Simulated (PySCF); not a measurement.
H4SF2: geometry relaxation

- system: H4SF2, SMILES F.F.S
- method: PBE0-D3(BJ)/def2-SVPD geometry optimisation, gas phase (PySCF 2.14.0)

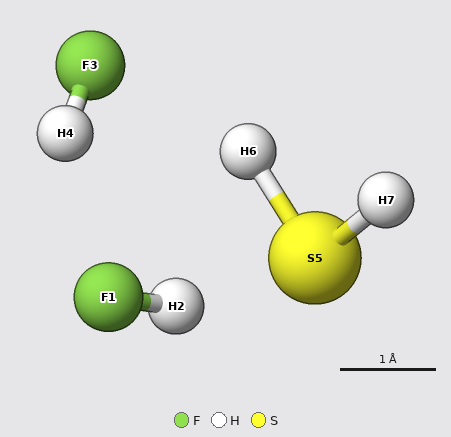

Figure 1. The input geometry (ball-and-stick view, seen at a tilt; atoms are numbered from 1 in the order of the input). Bond lengths as drawn: F–H 0.95 to 0.98 Å and H–S 1.34 Å.

**Input file**
```
{"job": {"xc": "PBE0", "basis": "def2-SVPD", "d3": "d3bj", "grid": 2, "kind": "geom", "shake": 0.01}, "charge": 0, "multiplicity": 1, "parts": [{"atoms": "0-1", "charge": 0, "multiplicity": 1}, {"atoms": "2-3", "charge": 0, "multiplicity": 1}, {"atoms": "4-6", "charge": 0, "multiplicity": 1}]}
F      0.034338     0.216437     0.065941
H     -0.362022     0.097631    -0.817887
F      0.373261     2.680692    -0.605501
H      0.452459     1.965683     0.009781
S     -0.846882     0.459401    -2.776396
H     -0.759512     1.768198    -2.484088
H      0.429073     0.416952    -3.179089
```

The first line tells a small driver script what to run in PySCF; the rest is the geometry in Å.

Hardware: 1 CPU thread, shared host.

Launched with:
```bash
OMP_NUM_THREADS=1 python <driver script> task.json out
```

**What the program printed**
```
step   0  E = -599.71022262  max force = 0.015040
step   1  E = -599.71264240  max force = 0.001930
step   2  E = -599.71271084  max force = 0.002230
step   3  E = -599.71283986  max force = 0.000760
step   4  E = -599.71285124  max force = 0.000292
optimisation converged
```

**Trajectory as extended XYZ (Å, eV, eV/Å), 5 frames, from step=0 to step=4**
```
7
Properties=species:S:1:pos:R:3:forces:R:3 step=0 energy=-16318.94637
F     0.0343    0.2164    0.0659   -0.3701  -0.2447  -0.5853
H    -0.3620    0.0976   -0.8179    0.4851   0.2444   0.7734
F     0.3733    2.6807   -0.6055    0.1702  -0.2810   0.5677
H     0.4525    1.9657    0.0098   -0.2237   0.3330  -0.7042
S    -0.8469    0.4594   -2.7764   -0.3989  -0.2542  -0.0438
H    -0.7595    1.7682   -2.4841    0.0103   0.2496   0.0956
H     0.4291    0.4169   -3.1791    0.3271  -0.0471  -0.1035
7
Properties=species:S:1:pos:R:3:forces:R:3 step=1 energy=-16319.01221
F     0.0048    0.2135    0.0836    0.0481   0.0992   0.0828
H    -0.3120    0.1062   -0.8066   -0.0573  -0.0735  -0.0851
F     0.4582    2.7469   -0.4815   -0.0451  -0.0517  -0.0349
H     0.3460    1.8869   -0.1300    0.0505   0.0098   0.0985
S    -0.8545    0.4639   -2.7819    0.0763   0.0776  -0.0211
H    -0.7544    1.7835   -2.4801    0.0004  -0.0615  -0.0335
H     0.4332    0.4076   -3.1973   -0.0730   0.0002  -0.0066
7
Properties=species:S:1:pos:R:3:forces:R:3 step=2 energy=-16319.01408
F     0.0103    0.2509    0.0765   -0.0089  -0.1147   0.0634
H    -0.3214    0.0794   -0.8004    0.0226   0.1064   0.0036
F     0.4385    2.7268   -0.4987    0.0132   0.0860  -0.0037
H     0.3679    1.8897   -0.0867   -0.0241  -0.0441  -0.0307
S    -0.8541    0.4703   -2.7929   -0.0116  -0.0218  -0.0322
H    -0.7483    1.7867   -2.4919    0.0148  -0.0075   0.0189
H     0.4291    0.4080   -3.2123   -0.0061  -0.0045  -0.0193
7
Properties=species:S:1:pos:R:3:forces:R:3 step=3 energy=-16319.01759
F     0.0085    0.2283    0.0893   -0.0151   0.0016  -0.0391
H    -0.3169    0.1016   -0.7979    0.0169   0.0072   0.0331
F     0.4381    2.7330   -0.4960   -0.0059  -0.0120   0.0076
H     0.3662    1.8907   -0.0935   -0.0037   0.0059   0.0007
S    -0.8552    0.4676   -2.7998   -0.0060  -0.0038   0.0234
H    -0.7452    1.7818   -2.4916    0.0072   0.0087  -0.0034
H     0.4264    0.4054   -3.2226    0.0065  -0.0076  -0.0223
7
Properties=species:S:1:pos:R:3:forces:R:3 step=4 energy=-16319.01790
F     0.0074    0.2292    0.0889    0.0012   0.0049   0.0035
H    -0.3149    0.1042   -0.7988    0.0023  -0.0020  -0.0029
F     0.4360    2.7320   -0.4943   -0.0043   0.0005   0.0030
H     0.3643    1.8898   -0.0921   -0.0041  -0.0016   0.0054
S    -0.8549    0.4686   -2.7968    0.0032  -0.0002   0.0108
H    -0.7385    1.7831   -2.4911    0.0084   0.0040  -0.0048
H     0.4239    0.4007   -3.2288   -0.0067  -0.0055  -0.0150
```

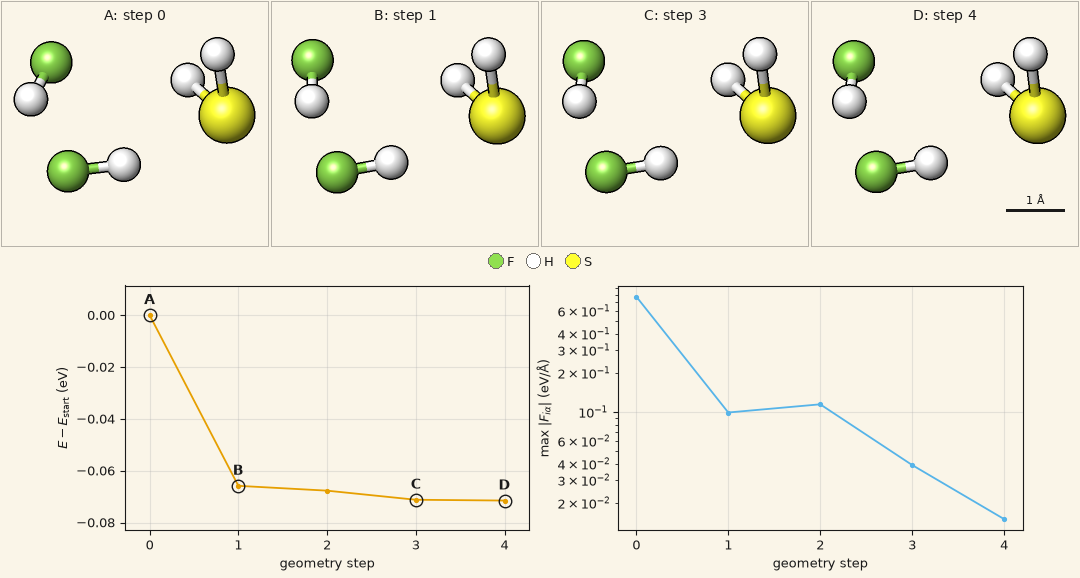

Figure 2. Frames of the relaxation (ball-and-stick view, seen at a tilt) above the curves, on which the letters mark them (steps are counted from 0).

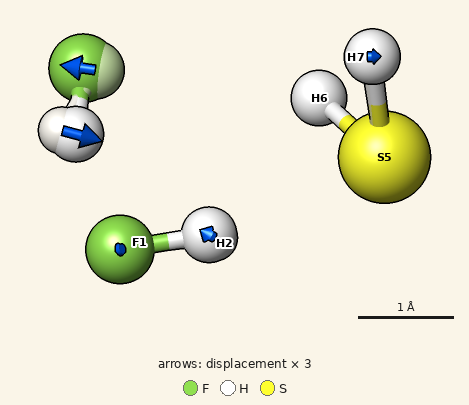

Figure 3. Start (faint) and end (solid) with the displacements as blue arrows, magnified 3 times (ball-and-stick view, seen at a tilt). The two geometries are laid on each other by the best rigid fit. The largest move after the best rigid fit is that of H4, 0.15 Å. Largest moves by element: H 0.15 Å, F 0.13 Å, S 0.02 Å. Among the contacts that change: F1–H2 0.976 → 0.953 Å, S5–H6 1.344 → 1.355 Å, F3–H4 0.947 → 0.936 Å. The energy falls by 0.072 eV in 4 geometry steps. Largest force component: 0.77 eV/Å at the start, 0.015 eV/Å at the end. (Atoms are counted from 1 in the order of the input.)

**Key numbers**

- outcome: converged
- total energy: −599.712851 hartree
- dipole moment: 2.51 D
- point group: C1
- wall time: 16 s
- peak memory: 0.45 GiB

Hardware: one thread of Arm Neoverse V1. The machine was shared with other jobs.
